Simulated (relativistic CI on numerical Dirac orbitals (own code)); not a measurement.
Relativistic CI calculation, with input and output: Cf³⁺

- system: Cf³⁺.
- method: Dirac-Coulomb-Breit CI, KLI orbitals optimised for each configuration, model QED (radiative potential, 1s self-energy scaled to tabulated hydrogen-like ionisation energies), valence Slater integrals scaled by 0.75, one configuration in a parametric crystal field (relativistic CI on numerical Dirac orbitals, in-house)

Results in brief:

```tsv
quantity	value
outcome	converged
levels computed	666
hardware	1 CPU thread, shared host
CPU time	7.5 s
```

Input file:
```
atom Cf  Z=98  charge=3  electrons=95
nucleus A=251  rms_radius_fm=5.8435
hamiltonian dirac-coulomb  breit=on  qed=on  c_scale=1
orbitals kli  potential=per-configuration
slater_scale 0.75
correlation none
mixing on
configurations
  [Rn] 5f9
end
crystal_field Oh B40=4710 B60=1490
```

The program writes its results to a structured record and prints no log; tables and figures of this report are taken from that record.

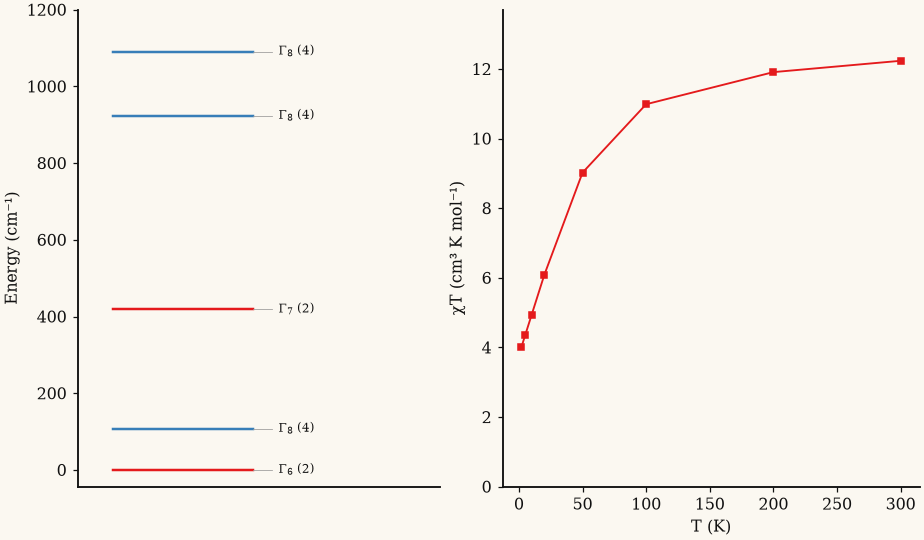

**Figure 1.** Cf³⁺ (5f⁹) in a field of Oh symmetry with B40 = 4,710, B60 = 1,490 cm⁻¹ (Wybourne parameters). Labels give the double-group representation and, in brackets, the degeneracy; the lowest 5 of 666 levels are drawn. One open-shell configuration in a parametric field without covalency; powder susceptibility by Van Vleck's formula. The ground level is Γ₆, a Kramers doublet, with total spin S = 2.16 and J = 7.48 (from expectation values); its principal g values, for an effective spin of 1/2, are 6.35, 6.35 and 6.35. The next level lies at 107 cm⁻¹ (Γ₈). The field lowers the ground state by 745 cm⁻¹ against the free ion. χT is 4.02 cm³ K mol⁻¹ at 2 K, 9.02 at 50 K and 12.2 at 300 K, an effective moment of 9.89 μB at room temperature.
